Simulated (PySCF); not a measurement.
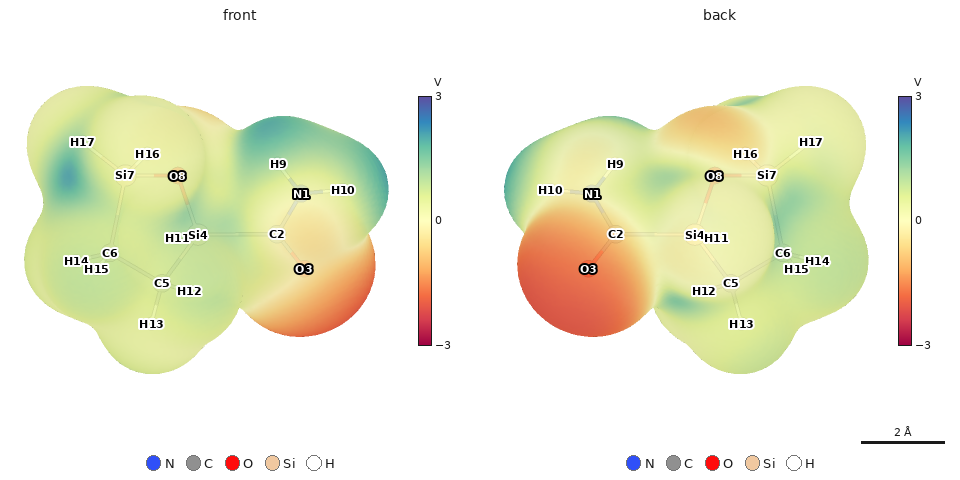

Figure 1: C3H9NO2Si2. The electrostatic potential painted on the density surface at 0.002 e/bohr³, seen from the front and from behind; red is negative and blue positive.

Geometry: GFN2-xTB.

Level of theory: CAM-B3LYP/def2-SVPD, SCF density, gas phase (PySCF 2.14.0).

Input

```
{"job": {"kind": "uv", "xc": "CAM-B3LYP", "basis": "def2-SVPD", "nstates": 8, "ntriplets": 3}, "charge": 0, "multiplicity": 1}
N      2.727737     0.558724     0.653079
C      2.081428    -0.574558     1.001196
O      2.504694    -1.322611     1.861882
Si     0.450829    -0.928431     0.070338
C     -1.164240    -0.411415     0.942448
C     -2.107862     0.101021    -0.157841
Si    -1.037186     0.873499    -1.533585
O      0.388964     0.136024    -1.184275
H      2.401728     1.103597    -0.125199
H      3.620075     0.778044     1.070260
H      0.425428    -2.286427    -0.467796
H     -0.958215     0.400117     1.644693
H     -1.635023    -1.206748     1.518757
H     -2.656173    -0.745143    -0.576866
H     -2.856766     0.774537     0.258410
H     -0.784524     2.305130    -1.393784
H     -1.407892     0.456667    -2.878756
```

Launched as:

```sh
OMP_NUM_THREADS=1 python probes_run.py task.json out
```

> Describe the electrostatic potential map.

The most negative region (about −2.0 V, or −46 kcal/mol for a unit charge) lies over O3, the most positive (about +2.0 V, or +46 kcal/mol for a unit charge) over Si7, H9 and H10. O3 is a likely acceptor of a hydrogen bond.

> What dipole moment does the calculation give?

Its dipole moment is 3.72 D.

Timing: the TDDFT CAM-B3LYP/def2-SVPD run behind this (17 atoms in its input) took 1.9 min on one thread of Intel Xeon at 2.7 GHz, with a peak memory of 1.1 GiB. The host was shared, so the time is rough.
